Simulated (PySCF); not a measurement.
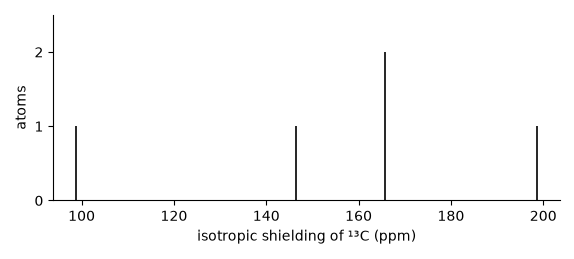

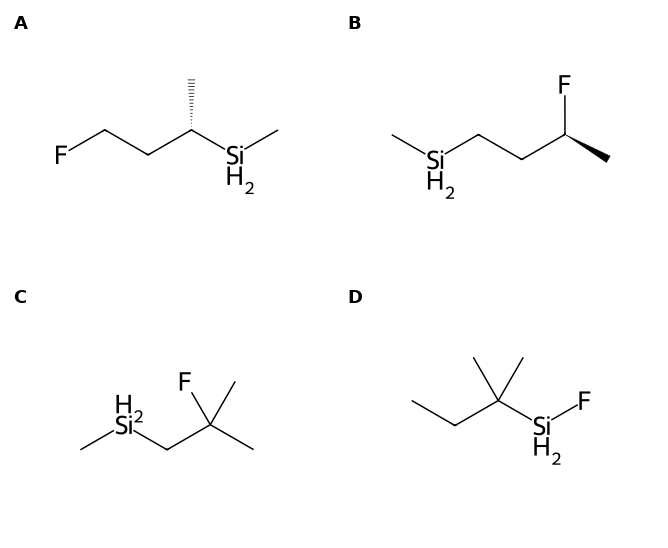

The sticks are computed shieldings of one of the molecules, for one fixed geometry (GFN2-xTB) with near-equal lines merged to their mean. Low shielding means a high chemical shift. Method: GIAO PBE0/pcSseg-1 NMR shielding, non-relativistic, gas phase (PySCF 2.14.0).

### Match the spectrum to a structure.

A, `C[SiH2][C@@H](C)CCF`. Its 5 C atoms give lines at 98.8, 146.5, 165.6 (2 atoms), 198.6 ppm.

The geometry is semi-empirical. Around Si such bond lengths and angles can be off by a tenth of an ångström or more and by several degrees, and values that hang on the shape move with them.

Run times: 4 timed runs behind this (PBE0/pcSseg-1 NMR shielding; inputs of 20 atoms) took 34 to 44 s of wall time each, on one thread of Arm Neoverse V1. The hosts were shared with other jobs, which can slow a run.
